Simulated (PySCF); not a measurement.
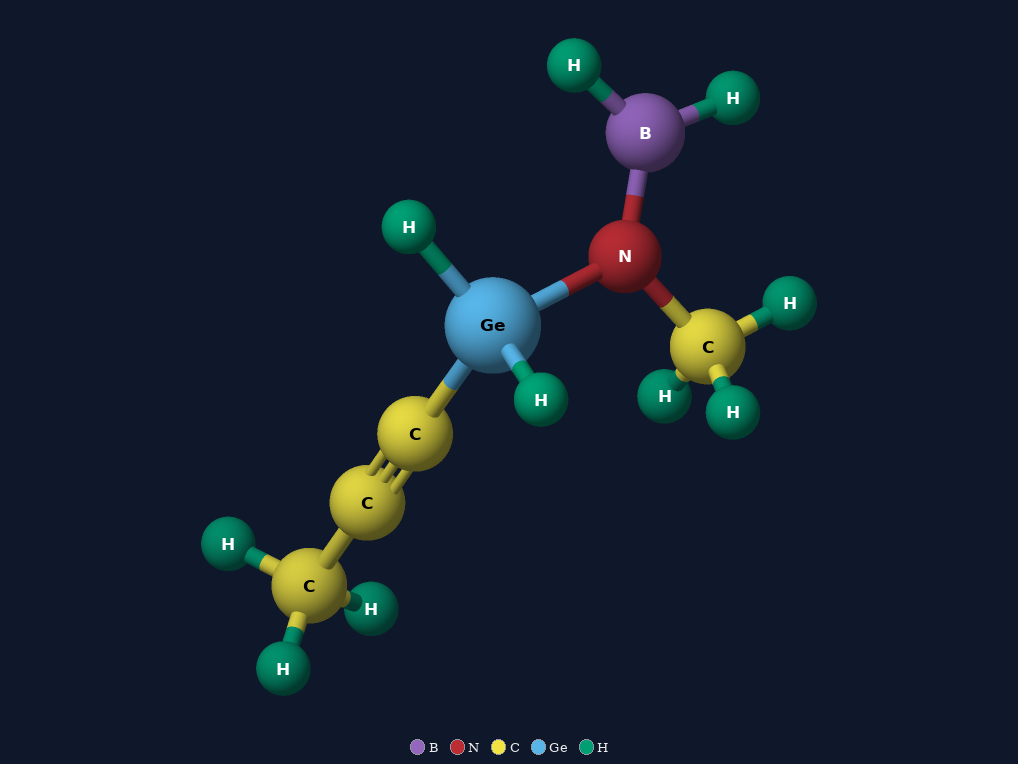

The geometry was computed by an optimisation with GFN2-xTB. No frequency run is at hand to confirm it as a minimum. Method: CAM-B3LYP/def2-SVPD, gas phase (PySCF 2.14.0). Excitations: vertical, linear response.

What does the calculation give?

The species is C₄H₁₀BGeN (`B[N](C)[GeH2][C]#CC`).
- dipole moment: 2.75 D
- HOMO energy (Kohn–Sham orbital): −9.09 eV
- LUMO energy (Kohn–Sham orbital): 0.97 eV
- HOMO–LUMO gap: 10.07 eV
- mean static polarisability: 98.8 bohr³
- lowest vertical singlet excitation: 6.05 eV
- its oscillator strength: 0.000
- brightest of the 8 lowest singlets: 7.27 eV
- its oscillator strength: 0.22

The geometry is semi-empirical. Around B, Ge such bond lengths and angles can be off by a tenth of an ångström or more and by several degrees, and values that hang on the shape move with them.

The TDDFT CAM-B3LYP/def2-SVPD run behind this (17 atoms in its input) took 2.6 min on one thread of AMD EPYC, with a peak memory of 1.1 GiB. The host was shared, so the time is rough.
